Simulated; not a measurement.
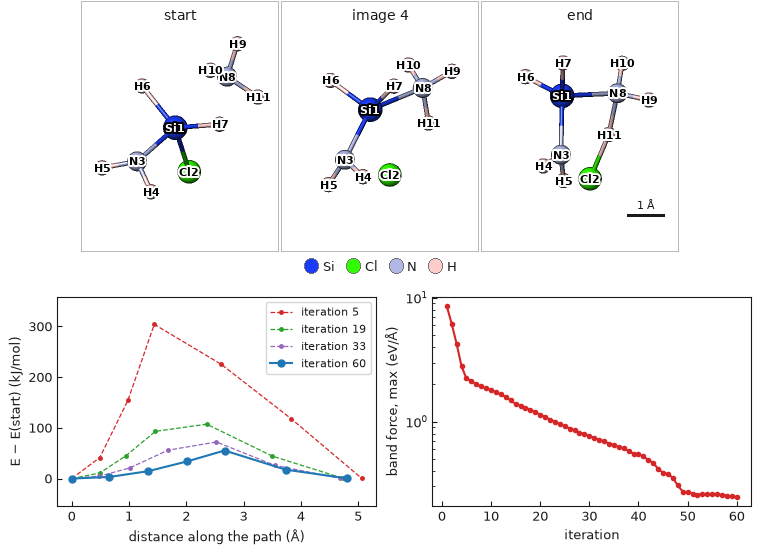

A search for the minimum-energy path of SiN2H7Cl, made up at the start of SiNH4Cl and NH3 by the nudged elastic band. Images are numbered from 0 (start) to 6 (end). The plot follows the band through its iterations. Style: ball-and-stick. Shown from a free direction.

Theory: RKS LDA/def2-SVP. Settings: 5 movable images; climbing image; force threshold 0.05 eV/Å; iteration limit 60; optimiser FIRE; largest step 0.02 Å; starting path through a guess of the saddle point.

### Did the band converge, and can the barrier be trusted?

The result isn't final. The band hadn't converged when the run stopped after 60 iterations. The largest component of the band force went from 8.6 to 0.25 eV/Å. The barrier read from it is provisional: over the last two iterations the highest image moved from 56.5 kJ/mol to 55.3 kJ/mol. The step length is far from the usual. The first iteration put the highest image at 351.7 kJ/mol. The highest point, image 4, lies 55.3 kJ/mol above the start and 54.8 kJ/mol above the end; the end is at +0.5 kJ/mol relative to the start.

The LDA/def2-SVP path search behind this (11 atoms in its input) lasted 5.2 min of wall time on 2 threads of Arm Neoverse V1, with a peak memory of 0.13 GiB. Command: `dft run input.yaml --threads 2 --pin off --max-ram 3072MiB --backend cpu --events-out ev --progress --plain --runs-dir out`. The host was shared, so the time is rough. The program was a development build.
